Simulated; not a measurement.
# Forces in amorphous Si0.9Ge0.1 (122 atoms) up the ladder of functionals, part 3 of 3

What does exact exchange change in amorphous Si0.9Ge0.1 (122 atoms)?

Kohn-Sham DFT, PBE, PAW (set soft_2), plane waves.

The cell: 110 Si and 12 Ge. The quench rate of 200 K/ps far exceeds what a furnace or splat quench reaches. The network of bonds at the start is that of the classical potential that made the cell. Only the Γ point is sampled, in a cell whose shortest periodic width is 14 Å.

So far. Step 6 (Functional HSE06, support functions): Forces differ from the reference by 87 meV/Å r.m.s., 16 % of their size; the pressure by -1.7 GPa. It took 8.7 min and 16 cycles; the reference's time can't be set against it, since the two runs asked for unlike analyses. The two runs also began from different starting densities, which bears on cycles and time. Against plane waves with the same functional the forces differ by 0.28 meV/Å r.m.s.

In doubt: the hybrid run may have settled on a false gap or state (step 3), so the values of those runs are not to be relied on.

### Step 9. What the reference run shows (continued)

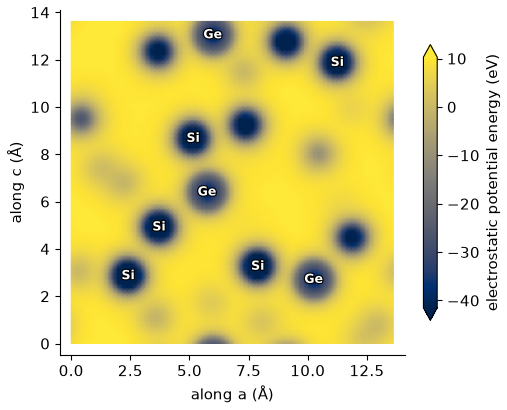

Electrostatic potential energy in the ac plane at fractional y = 0.294, with atoms of Si and Ge within 0.2 Å of it. With pseudopotentials it is smooth inside the atoms' cores, unlike the true potential. The map starts off the cell's origin, so that atoms lie inside it.

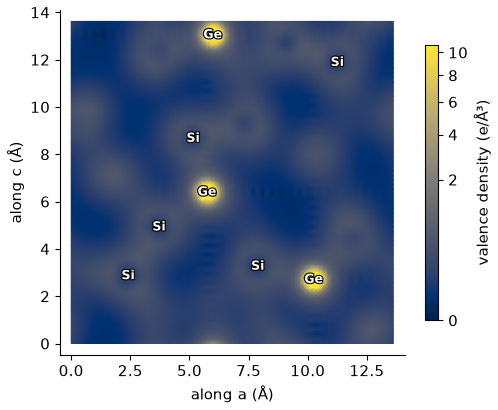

Valence density in the ac plane at fractional y = 0.294, with atoms of Si and Ge within 0.2 Å of it. It is the smooth field of the valence electrons, not physical close to the nuclei. The map starts off the cell's origin, so that atoms lie inside it. The colour scale is stretched toward low values.

Mean Löwdin charges: Ge -0.01, Si +0.05 e (they miss 0.93 % of the electrons, so they add up to more than the cell's charge). Charges this small depend on the projection, at times even in sign. Within 0.4 eV of the Fermi level the largest share is Si p (73 % of the projected weight).

### Step 10. Distances and neighbours

Bonds and neighbours are counted at the geometry of the runs.

Density 2.60 g/cm³, 20.70 Å³ an atom.

g(r), total and by pair (bins of 0.2 Å):

```
r (Å)  total  Si-Si  Si-Ge  Ge-Ge
 2.10   0.03   0.04   0.00   0.00
 2.30   2.65   2.84   1.95   0.00
 2.50   2.79   2.82   2.59   4.65
 2.70   0.38   0.21   1.06   1.81
 2.90   0.02   0.02   0.00   0.00
 3.10   0.24   0.17   0.56   0.00
 3.30   0.55   0.58   0.42   1.30
 3.50   0.96   0.95   1.00   1.09
 3.70   1.42   1.39   1.50   2.01
 3.90   1.81   1.94   1.27   1.83
 4.10   1.50   1.53   1.35   1.70
 4.30   1.24   1.23   1.36   0.77
 4.50   0.81   0.80   0.86   0.68
 4.70   0.81   0.83   0.68   1.24
 4.90   0.81   0.82   0.77   1.17
 5.10   0.81   0.77   1.03   0.53
 5.30   0.90   0.91   0.78   1.46
 5.50   0.89   0.87   1.03   0.00
 5.70   1.03   1.03   1.05   0.87
 5.90   1.15   1.10   1.33   2.02
 6.10   1.01   1.02   0.94   1.10
 6.30   1.04   1.07   0.88   0.70
 6.50   0.89   0.89   0.92   0.66
 6.70   1.01   1.00   1.05   1.24
```

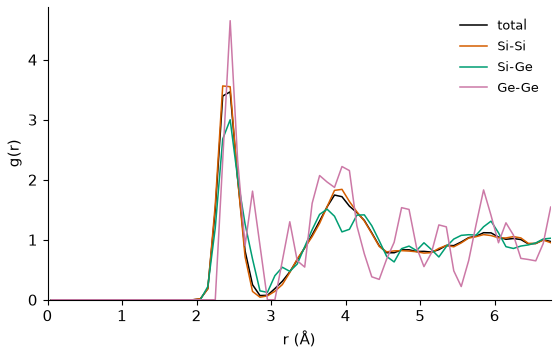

Pair distribution functions, lightly smoothed.

Bonds by pair of elements; cutoffs follow the first minimum of g(r), held within bounds set by covalent radii, and pairs that aren't listed don't count as bonded:

```csv
pair A-B,cutoff (Å),bonds,mean length (Å),spread (Å),shortest (Å),B about A,A about B
Si-Si,2.88,209,2.43,0.096,2.19,3.8,3.8
Si-Ge,2.93,45,2.48,0.133,2.27,0.409,3.75
Ge-Ge,2.64,2,2.46,0.013,2.44,0.333,0.333
```

How many atoms have how many bonded neighbours:

```
element  mean  3   4   5  6
     Ge  4.08  1   9   2  0
     Si  4.21  1  86  22  1
```

Rings of the network by King's shortest-path rule, up to 12 atoms, one path for each pair of neighbours; H, halogens, alkali and alkaline-earth atoms are left out, and the last column divides by all other atoms, bonded or not:

```
ring size (atoms)  rings  per network atom
                3      1             0.008
                4     24             0.197
                5     63             0.516
                6    117             0.959
                7     56             0.459
                8      8             0.066
```

Counting bonds as in the table, 75 % of Ge atoms have 4 and 78 % of Si atoms have 4 bonded neighbours. Rings of 6 atoms are the most common (43 % of those counted); sizes run from 3 to 8.

Local excerpt of 10 atoms (numbers count through the whole input) about Ge121, whose charge lies farthest from its element's mean; x, y, z are measured from there.

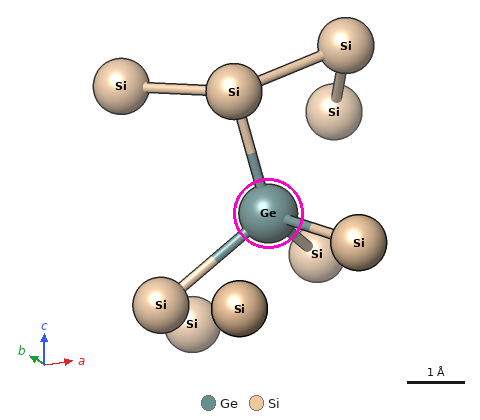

The atoms of the table, within 3.5 Å (arrows a, b, c point along x, y, z); some may hide others; the central atom is ringed.

```
 atom      x      y      z  distance (Å)  bonds  Löwdin charge (e)     Fx     Fy  Fz (eV/Å)
Ge121   0.00   0.00   0.00          0.00      4               0.06   0.19   0.06      -0.69
 Si51  -0.62   0.10   2.28          2.36      4               0.07  -0.26  -0.09       0.38
Si101   0.75  -2.30  -0.04          2.42      5               0.03   0.21  -0.60      -0.06
 Si41  -2.06   0.03  -1.47          2.53      5               0.02  -0.67   0.71      -0.01
Si103   1.61   1.53  -1.31          2.58      5               0.03  -0.47   0.69       0.19
 Si36  -1.59  -2.39  -0.98          3.04      4               0.10   0.60   0.67       0.57
 Si97   2.10   1.91   1.16          3.07      4               0.11   0.14  -1.03      -0.32
Si100  -0.65   1.87  -2.43          3.14      4               0.06   0.61  -0.19       0.37
 Si70   1.62   0.27   2.84          3.28      4               0.06   0.09  -0.01       0.12
  Si5  -2.00   1.93   2.07          3.46      4               0.06  -0.94  -0.91       0.45
```

The column of bonds counts only the pairs Si-Si within 2.88 Å, Si-Ge within 2.93 Å, Ge-Ge within 2.64 Å; other neighbours, such as metal atoms beside each other in a compound, aren't counted, and periodic images can show an atom twice.

### Step 11. Summary of results

| Item | Value |
| --- | --- |
| free energy per atom | -995.3924 eV/atom |
| pressure | -0.7824 GPa |
| r.m.s. force component | 0.533 eV/Å |
| wall time of the 6 DFT runs | 20 min |

What this shows: Changes of model move the forces as follows: functional PBEsol (4.6 %), functional LDA (8.6 %), functional r2SCAN (500 eV) (14 %) and functional HSE06, support functions (16 %). The doubt told above concerns functional HSE06 (16 %).

7 levels are partly filled, by over 2 % (at Γ alone): no clear gap opens at this level. Levels of broken or missing bonds inside a gap of the host would look the same. Counting bonds as in the table, 75 % of Ge atoms have 4 and 78 % of Si atoms have 4 bonded neighbours.

**Limits.** The force components of 0.53 eV/Å r.m.s. hold both thermal displacement and the mismatch between the potential that made the cell and DFT. The pressure of a single frame lacks the kinetic term.

Wall times in the study that this comes from, which may hold more runs than are used here (SCF and DOS, Si55Ge6, 122 atoms, k-mesh 1×1×1), all on 8 threads of Arm Neoverse V1, shared host:

| level | cutoff | wall time |
| --- | --- | --- |
| PBE | 420 eV | 31 s |
| HSE06 | 420 eV | 8.7 min |
| r2SCAN | 500 eV | 64 s |
| LDA | 420 eV | 29 s |
| HSE06, medium-accuracy support functions | 420 eV | 8.7 min |
| PBEsol | 420 eV | 32 s |

[Logs are printed without paths, hosts, clocks, repeated set-up lines and the standing remarks that a program may print on its own settings, such as how far it seeks lower states.]

[Hosts, paths, dates, database ids (printed as entryN), source tags and the programs' standing remarks are cut or masked in the printed files.]
